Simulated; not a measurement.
## 1T-PtSe2 3 layers, AA: dipole of the cell against applied field, fitted and tested on a withheld row

System: 1T-PtSe2 3 layers, AA, 6 Se and 3 Pt in the cell. Cell as run: a = 3.714, b = 3.714, c = 29.968 Å, angles 90.0, 90.0, 120.0°, 9 atoms. From the study “3-layer 1T-PtSe2 (AA) in a perpendicular field”.

Method: plane-wave DFT, PBEsol-D3(BJ), built-in PAW; response to a field along the normal, atoms held. There is no gap over 0.03 eV, with or without the field. The main runs have no spin polarisation; a magnetic state could lie lower and would change these results. The field series itself is without spin-orbit coupling.

Computed values, one withheld:

```csv
applied field (V/Å),dipole of the cell (e·Å)
-0.05,-0.0464
0,0.0000
0.05,?
0.1,0.0928
0.2,0.1857
0.3,0.2785
```

What dipole of the cell should the row at applied field = 0.05 V/Å hold? Fit a suitable law to the other rows.

**Law.** In a weak field the induced dipole is proportional to the field, so the points should lie on a straight line whose intercept is the permanent dipole. In symbols, p = c0 + c1 F, with dipole of the cell in e·Å.

**Fit.** Least squares on 5 rows: the means are 0.11 for F and 0.10212 for the value; the sums about the means are Sxx = 0.082 and Sxy = 0.076124. So c1 = Sxy/Sxx = 0.928341 and c0 = 0.10212 − c1 × 0.11 = 2.4390e-6.

```csv
applied field (V/Å),computed,fit,computed − fit
-0.05,-0.0464,-0.04641,0.00001
0,0.0000,0.00000,0.00000
0.1,0.0928,0.09284,-0.00004
0.2,0.1857,0.18567,0.00003
0.3,0.2785,0.27850,0.00000
```

The slope, 0.928 e Å²/V, is the response of the cell; times 14.40 eV Å it is a polarisability volume α of 13.4 Å³. Over the cell's area of 11.95 Å², 4πα/A = 14.1 Å, which in a slab model is d (1 − 1/ε).

**Prediction.** At applied field = 0.05 V/Å the law predicts 0.04642 e·Å. The computed value is 0.0464 e·Å, within one unit of its last digit of the prediction. The row lies between fitted rows, so this is an interpolation. The miss is of the size of the rounding of the printed values.

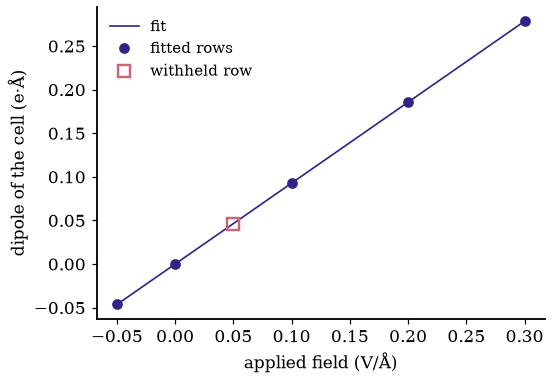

The rows, the fitted law and the withheld row.

Measured cost of this study's runs, whether or not they are used above (PBEsol-D3(BJ), PtSe2, 9 atoms, k-mesh 12×12×1, cutoff 420 eV), all on 8 threads of Arm Neoverse V1, shared host:

| run | runs | wall time |
| --- | --- | --- |
| SCF, bands and DOS | 2 | 38 to 40 s each |
| SCF and bands | 4 | 28 to 29 s each |

[Logs are printed without paths, hosts, clocks, repeated set-up lines and the standing remarks that a program may print on its own settings, such as how far it seeks lower states.]

[Hosts, paths, dates, database ids (printed as entryN), source tags and the programs' standing remarks are cut or masked in the printed files.]

[Maps of the electrostatic potential energy from the program leave out the sawtooth potential of an applied field or a dipole correction, so their vacuum need not be flat; planar profiles and work functions include it.]
